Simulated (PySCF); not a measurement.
| atom | x (Å) | y (Å) | z (Å) |
| --- | --- | --- | --- |
| Si | -0.1748 | 0.0394 | 0.0424 |
| C | -0.1760 | 0.2912 | 1.8819 |
| C | -0.8506 | 1.2897 | 2.4637 |
| H | 0.3862 | -0.4033 | 2.5207 |
| H | -1.4263 | 2.0028 | 1.8640 |
| H | -0.8610 | 1.4338 | 3.5502 |
| C | 1.5545 | 0.1090 | -0.6560 |
| C | 2.6097 | 0.5354 | 0.0487 |
| H | 1.7228 | -0.2051 | -1.6960 |
| H | 2.5064 | 0.8645 | 1.0896 |
| H | 3.6202 | 0.5849 | -0.3741 |
| O | -1.1585 | 1.2167 | -0.5779 |
| C | -1.5233 | 1.3287 | -1.9249 |
| H | -0.6745 | 1.6563 | -2.5529 |
| H | -2.3205 | 2.0825 | -2.0152 |
| H | -1.9036 | 0.3736 | -2.3266 |
| O | -0.8558 | -1.4094 | -0.4227 |
| C | -0.2803 | -2.6705 | -0.2450 |
| H | 0.7805 | -2.6986 | -0.5574 |
| H | -0.8323 | -3.4056 | -0.8513 |
| H | -0.3296 | -2.9999 | 0.8091 |

Geometry: PBE0-D3(BJ)/def2-SVP.

These are results of PySCF 2.14.0, PBE0/pcSseg-1, SCF density, gas phase, non-relativistic, not measurements.

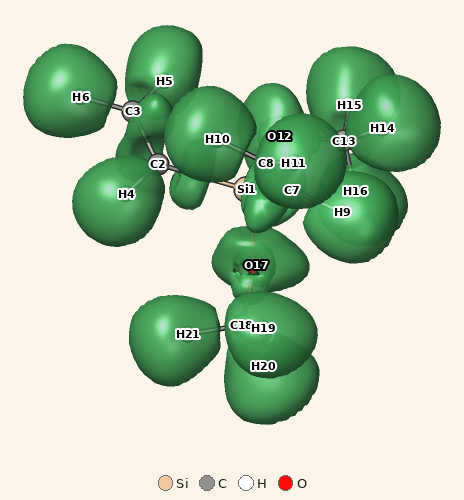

C$_{6}$H$_{12}$O$_{2}$Si (Si(vinyl)2(OMe)2). Isosurface of the ELF at 0.75 (green), seen at a tilt. Only the valence region is drawn (cores and ρ < 0.01 e/Å³ removed).

Q: Describe the localisation domains.

A: The ELF exceeds this value in two regions between bonded C–C atoms (shared pairs), two regions between bonded C–Si atoms (shared pairs), twelve regions around hydrogen nuclei and two regions on O in which the atom's valence shell and bonds are merged.

Values along some short contacts:
C–C (1.34 Å): the ELF peaks at about 0.90 between the atoms; a multiple bond. C–O (1.40 Å): the ELF peaks at about 0.90 between the atoms (a polar covalent bond).

The PBE0/pcSseg-1 NMR shielding run behind this (21 atoms in its input) took 33 s (wall time) on 2 threads of Intel Xeon at 2.6 GHz, with a peak memory of 1.9 GiB. The host was shared, so the time is rough.
